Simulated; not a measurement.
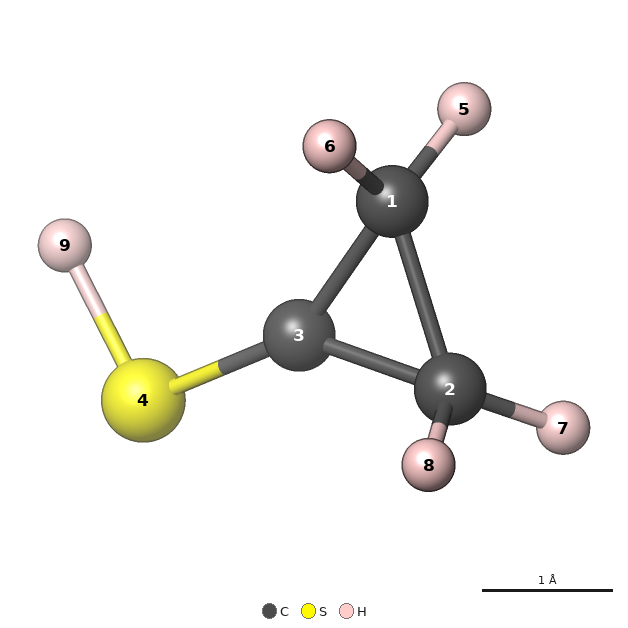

Orthographic view. Atoms fade into the background with distance from the viewer. Charge +1, singlet. Computed geometry: PBE0-D4/def2-TZVP optimisation. No frequency run is at hand to confirm it as a minimum.

Write a Z-matrix (Å, degrees) in the order of the atom numbers, with these reference atoms: 2 to 1; 3 to 2, 1; 4 to 3, 2, 1; 5 to 1, 3, 2; 6 to 1, 5, 3; 7 to 2, 3, 1; 8 to 2, 7, 3; 9 to 4, 3, 2.

```
C  
C    1   1.519
C    2   1.445   1    58.3
S    3   1.611   2   144.7   1  -179.9
H    1   1.088   3   117.0   2   109.2
H    1   1.088   5   114.6   3  -142.4
H    2   1.088   3   117.1   1  -109.1
H    2   1.088   7   114.5   3   142.7
H    4   1.356   3    98.3   2   180.0
```

Time and hardware: the PBE0-D4/def2-TZVP run behind this (9 atoms in its input) needed 26 s of wall time on 2 threads of Arm Neoverse V2. The host was shared, and the program was a development build.
